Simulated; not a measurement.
A series of calculations on SiNH₆

## 1. Relaxation

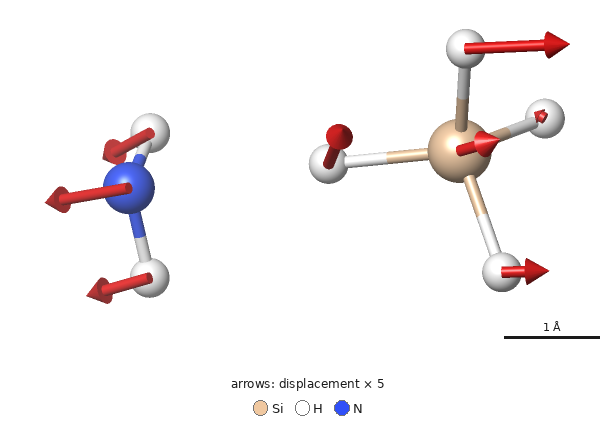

This is a relaxation of SiNH₆ (multiplicity 2). The starting structure is drawn; red arrows show the displacements, magnified 5 times. The two geometries are superimposed by the best rigid fit.

Style: ball-and-stick. Shown at a tilt.

The run was meant to prepare an end point of a later path (reaction) calculation, from a guessed geometry; whether the relaxed structure still is that end point isn't judged here.

Computed with UKS BHLYP-D4/def2-SVP.

Input
```yaml
crystal:
  periodic: [false, false, false]
  atoms:
    - { symbol: Si, position_ang: [0.018635, -0.008671, -0.092516] }
    - { symbol: H, position_ang: [0.169747, -0.091708, 1.366325] }
    - { symbol: H, position_ang: [1.353944, 0.017166, -0.730795] }
    - { symbol: H, position_ang: [-0.718558, 1.226884, -0.449703] }
    - { symbol: H, position_ang: [-0.7416, -1.182078, -0.582077] }
    - { symbol: "N", position_ang: [0.335301, -0.208331, 3.621258] }
    - { symbol: H, position_ang: [-0.625001, -0.55856, 3.692801] }
    - { symbol: H, position_ang: [0.208932, 0.805296, 3.696106] }
magnetization:
  spin_polarized: true
  initial_magnetization: 1
basis:
  gaussian: { orbitals: def2-SVP }
hamiltonian:
  xc: { name: BHLYP }
  dispersion: d4
relax:
  f_tol: 0.03
  max_steps: 50
output:
  orbitals: {}
```

Run as
```bash
dft run input.yaml --threads 1 --pin off --max-ram 2048MiB --backend cpu --events-out ev --progress --plain --runs-dir out
```

**What happened in the run?**

The largest moves after the best rigid fit, 0.23 Å, are those of H3 and N6. By element the largest moves are H 0.23 Å, N 0.23 Å, Si 0.12 Å. Near-neighbour distances that change, for instance: Si1–H2 1.469 → 1.482 Å. The energy falls by 0.019 eV in 9 accepted moves (12 points after the start). The largest force component goes from 0.26 to 0.023 eV/Å. The line search rejected the trial steps at points 3, 6, 11 of the run, counted from 0. The forces were under the threshold at step 5 (counted from 0), but the run went on from there. The run took 26 s on 1 thread of Arm Neoverse V2, with other jobs on the host, peak memory 0.14 GiB.

Limits of the set-up: the start holds two separate molecules, 2.3 Å apart at their closest, whose relative position is a soft coordinate.

## 2. Relaxation

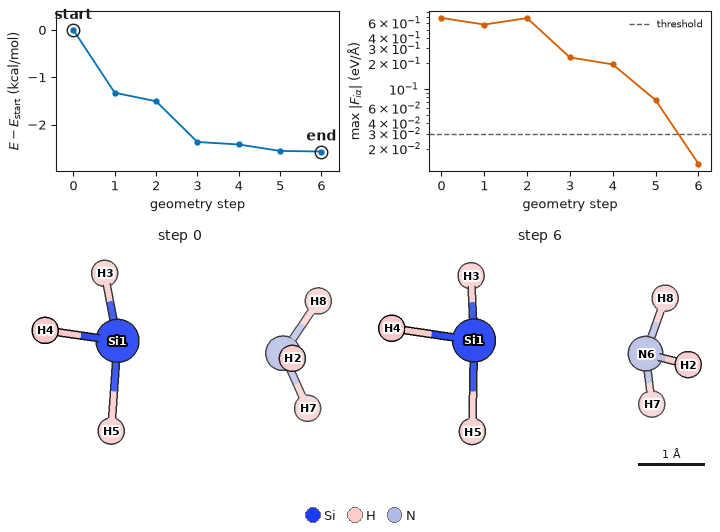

First and last geometry of a relaxation of SiNH6 (multiplicity 2), with the history of the run. Style: ball-and-stick. Shown from a free direction.

The run was meant to prepare an end point of a later path (reaction) calculation, from a guessed geometry; whether the relaxed structure still is that end point isn't judged here.

Computed with an electronic-structure code, UKS BHLYP-D4/def2-SVP. (collinear spin; force threshold 0.03 eV/Å; at most 50 steps)

**Read the history and describe the run.**

It converged. Over 6 geometry steps the energy falls by 2.57 kcal/mol. The largest force component goes from 0.69 to 0.013 eV/Å. The atom that moves furthest after the best rigid fit is H2 (0.56 Å). Largest moves by element: H 0.56 Å, N 0.17 Å, Si 0.07 Å. Some distances before and after: Si1–N6 2.719 → 2.762 Å, H2–N6 1.030 → 1.011 Å.

| step | E − E(0), kcal/mol | largest force component, eV/Å |
| --- | --- | --- |
| 0 | 0.00 | 0.6859 |
| 1 | -1.32 | 0.5722 |
| 2 | -1.50 | 0.6820 |
| 3 | -2.36 | 0.2353 |
| 4 | -2.42 | 0.1948 |
| 5 | -2.55 | 0.0742 |
| 6 | -2.57 | 0.0133 |

Limits of the set-up: the start holds two separate molecules, 2.7 Å apart at their closest, whose relative position is a soft coordinate.

## 3. Path

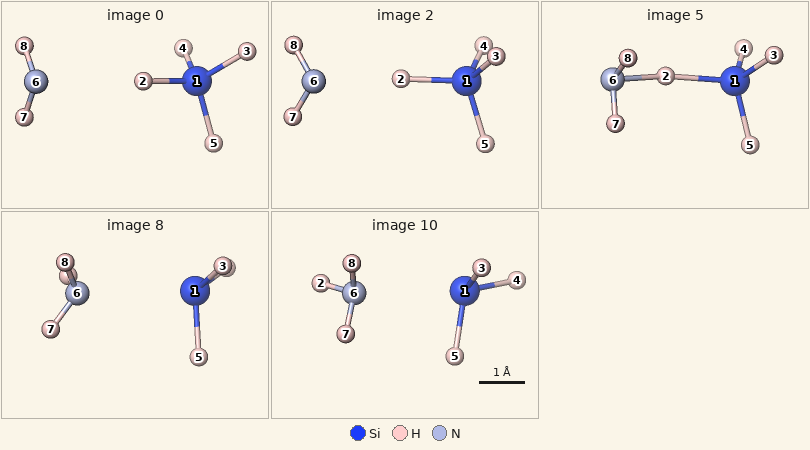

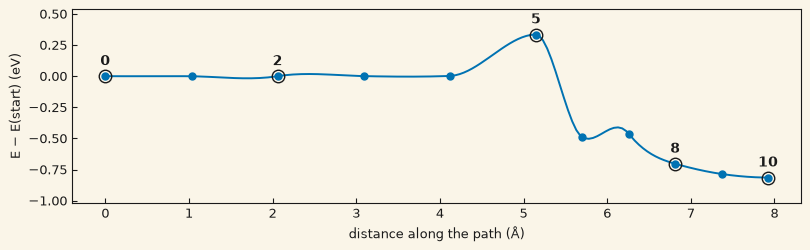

A nudged-elastic-band calculation for SiNH6 (multiplicity 2), made up at the start of SiH$_{4}$ and NH2. Images are numbered from 0 (start) to 10 (end). Style: ball-and-stick. Shown at a tilt.

Theory: UKS BHLYP-D4/def2-SVP. Run with 9 movable images; climbing image; force threshold 0.03 eV/Å; iteration limit 56; starting path through a guess of the saddle point.

### What happens along the path, and what is the barrier?

The highest point, image 5, lies 0.33 eV above the start and 1.15 eV above the end; the end is at −0.81 eV relative to the start. The path has more than one stage, and so few images may leave a stage unresolved. Breaking: Si1–H2 (1.48 → 1.63 at the top → 3.28 Å). Forming: H2–N6 (2.61 → 1.42 at the top → 1.01 Å). The band converged in 33 iterations. The largest component of the band force went from 64 to 0.024 eV/Å. The climbing image converged on the top of the path. Its vibrational analysis gives one imaginary mode (1426i cm⁻¹), as a transition state must have.

Limits of the set-up: the start holds two separate molecules, 2.6 Å apart at their closest, whose relative position is a soft coordinate.
